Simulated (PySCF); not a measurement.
**BI (charge +1, doublet): density, localisation and related maps**

```xyz
2

B     0.0000    0.0000   -1.8054
I     0.0000    0.0000    0.1566
```

Computed with PySCF, PBE0/x2c-SVPall, spin-free X2C-1e, Gaussian nucleus, at a bond length of 1.962 Å.

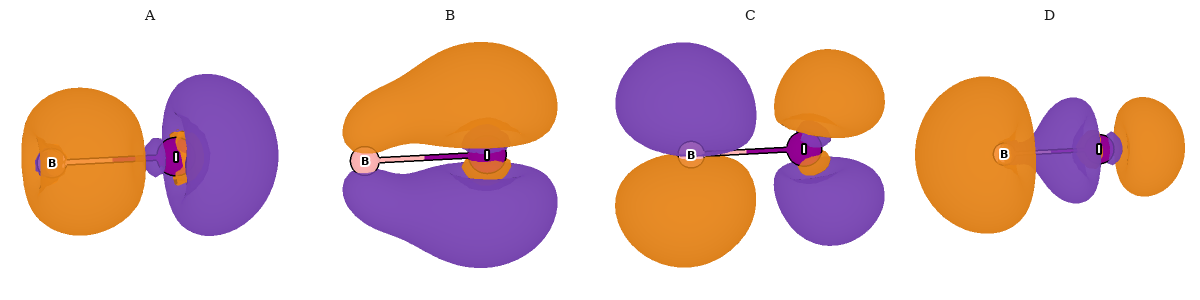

Figure 1. Four frontier β-spin orbitals, each drawn at the value that holds 80 % of its norm (orange and purple are the two phases), in no order; of a degenerate pair one member is drawn.

### Name the orbitals and rank them from lowest to highest energy.

Orbital A: σ, occupied in this spin, −19.43 eV; shared between the atoms (B 35 %, I 65 %).
Orbital B: π, occupied in this spin, −15.73 eV; mainly on I (85 %).
Orbital D: σ, empty in this spin, −10.70 eV; mainly on B (85 %).
Orbital C: π, empty in this spin, −8.57 eV; mainly on B (80 %).

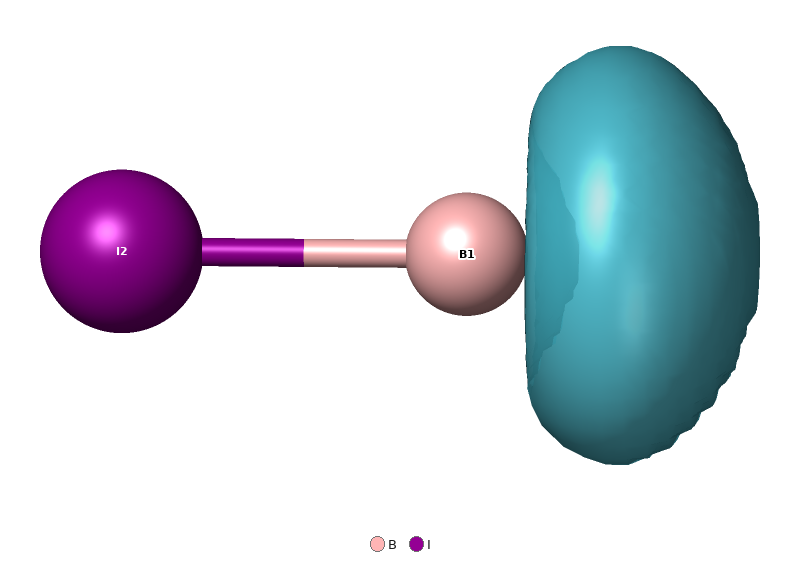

Figure 2. Isosurface of the electron localisation function at 0.9 (cyan), seen from one side. Core shells and regions of very low density are left out.

### Identify the bonds, lone pairs and shells in this picture.

At this value the surface marks out one lobe on B, pointing away from the bonds (non-bonding electrons).


B–I (1.96 Å): the ELF peaks at about 0.85 between the atoms, as expected for localised, covalent bonding.

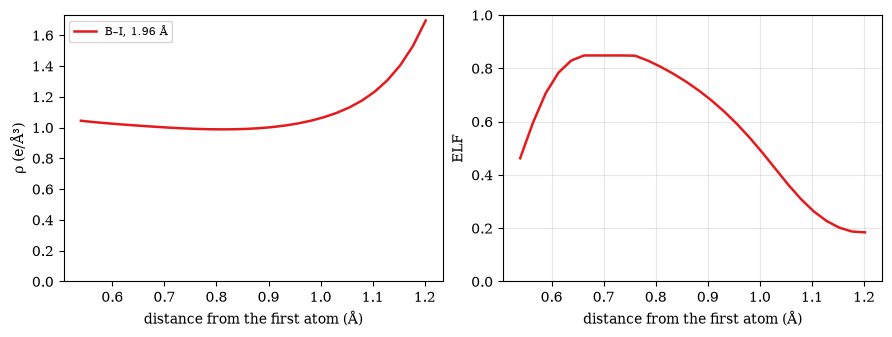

Figure 3. Electron density and ELF along straight lines between neighbouring atoms. The curves leave out the atomic cores.

### What can be read from the curves?

B–I (1.96 Å): ρ at the midpoint is about 1 e/Å³; the ELF peaks at about 0.85 between the atoms, as expected for a covalent bond.
